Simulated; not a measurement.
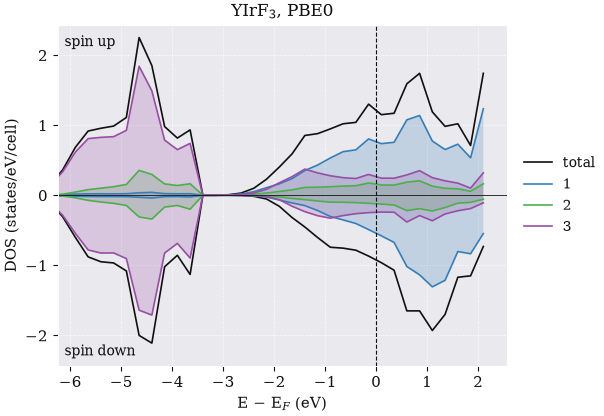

Density of states. Energies are counted from the Fermi level. The partial curves are projected on Löwdin-orthogonalised atomic shells. Spin-down states are drawn negative.

System: YIrF3, space group Pm-3m, 5 atoms in the cell.

Level of theory: DFT with PBE0, PAW plane waves, spin-polarised, 5×5×5 k mesh, 420 eV cutoff.

Question: The numbered curves are projections. Which is which? The candidates: F, Ir, Y.

Answer: 1 is Y; 2 is F; 3 is Ir.

Question: Metal or insulator, and how many states lie at the Fermi level?

Answer: It is a metal. The density of states at the Fermi level is about 2.1 per eV and cell (mean within 0.25 eV), or 0.43 per atom.

This magnetic state lies 36 meV an atom above the lowest one found. The structure was built from a prototype or by substitution, so it need not be a known phase. The cell is at 74 GPa in this functional. Spin-orbit coupling is left out, which matters for Ir.

Time and hardware: the run behind this (5 atoms in its input) took 84 s (wall time) on 2 threads (processor not recorded). The program was a development build.
